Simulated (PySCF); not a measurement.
## Electronic structure of C4H13NOSi in real space

Input file:

```
{"job": {"kind": "uv", "xc": "CAM-B3LYP", "basis": "def2-SVPD", "ip": true}, "charge": 0, "multiplicity": 1}
C     -0.767684    -0.156345    -1.281457
C     -0.709065     0.184586     0.209931
C     -1.589762     1.403634     0.499478
C     -1.184047    -1.006644     1.045807
Si     1.068003     0.644085     0.684556
N      2.072906    -0.727350     0.357179
O      1.637710     1.951452    -0.185851
H     -0.441013     0.695281    -1.900359
H     -0.124608    -1.014813    -1.531886
H     -1.799468    -0.407243    -1.585602
H     -2.634855     1.207741     0.200700
H     -1.593506     1.658003     1.571772
H     -1.241507     2.291844    -0.051168
H     -1.099646    -0.808772     2.127288
H     -0.613704    -1.924567     0.827758
H     -2.245148    -1.230426     0.835164
H      1.091767     1.140143     2.094302
H      1.677553    -1.658756     0.417505
H      3.043349    -0.734757     0.651354
H      1.907821     1.739104    -1.084543
```

Launched as:

```sh
OMP_NUM_THREADS=1 python probes_run.py task.json out
```

Geometry: PBE0-D3(BJ)/def2-SVP.

These are results of CAM-B3LYP/def2-SVPD, SCF density, gas phase in PySCF, not measurements.

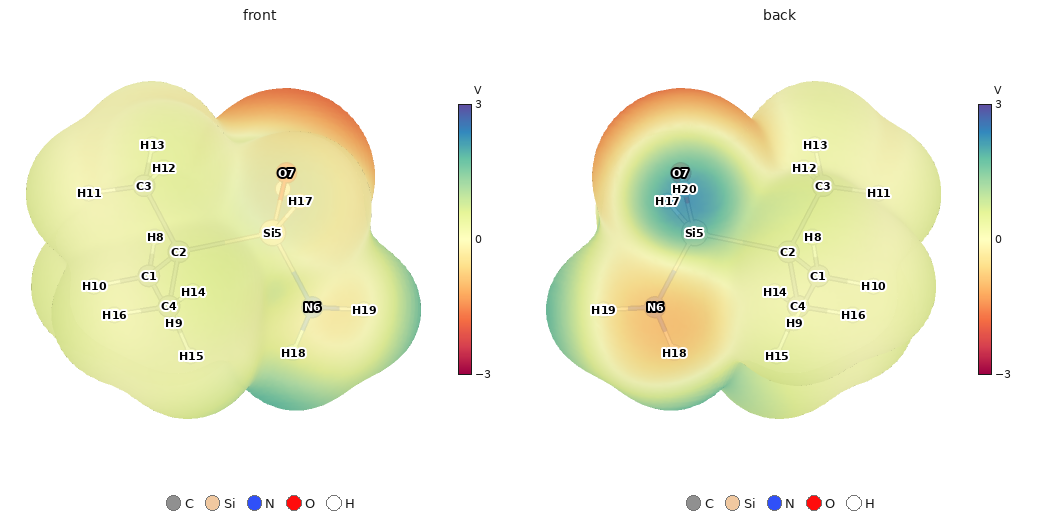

Figure 1. The molecular electrostatic potential painted on the density surface at 0.002 e/bohr³, seen from the front and from behind; the colour scale runs from red (negative) to blue (positive).

Where is the surface potential most negative and most positive?

Answer. The most negative region (about −1.6 V, or −37 kcal/mol for a unit charge) lies over O7, the most positive (about +2.2 V, or +51 kcal/mol for a unit charge) over H20. O7 is a likely acceptor of a hydrogen bond.

How polar is the molecule by this calculation?

Answer. Its dipole moment is 2.04 D.

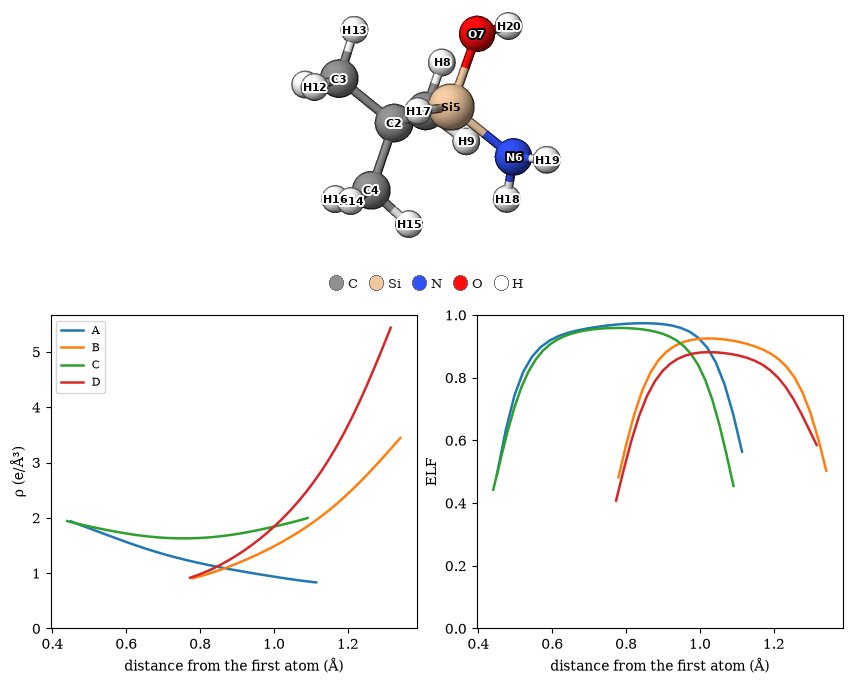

Figure 2. Electron density and ELF along straight lines between neighbouring atoms. The curves leave out the atomic cores. The structure is drawn too.

Which curve belongs to which contact (C–C, C–Si, Si–N and Si–O)? The first atom named is at distance zero.

Answer. Curve A: C–Si (1.90 Å): ρ is about 0.99 e/Å³ halfway; the ELF peaks at about 1 between the atoms, as expected for localised, covalent bonding. Curve B: Si–N (1.73 Å): ρ is about 1.1 e/Å³ halfway; the ELF peaks at about 0.95 between the atoms: a polar covalent bond. Curve C: C–C (1.53 Å): ρ at the midpoint is about 1.6 e/Å³; the ELF peaks at about 0.95 between the atoms (a shared electron pair). Curve D: Si–O (1.67 Å): ρ at the midpoint is about 1.1 e/Å³; the ELF peaks at about 0.90 between the atoms (a shared but strongly polarised pair).

The TDDFT CAM-B3LYP/def2-SVPD run behind this (20 atoms in its input) took 5.2 min on one thread of Arm Neoverse V2, with a peak memory of 1.4 GiB. The host was shared with other jobs.
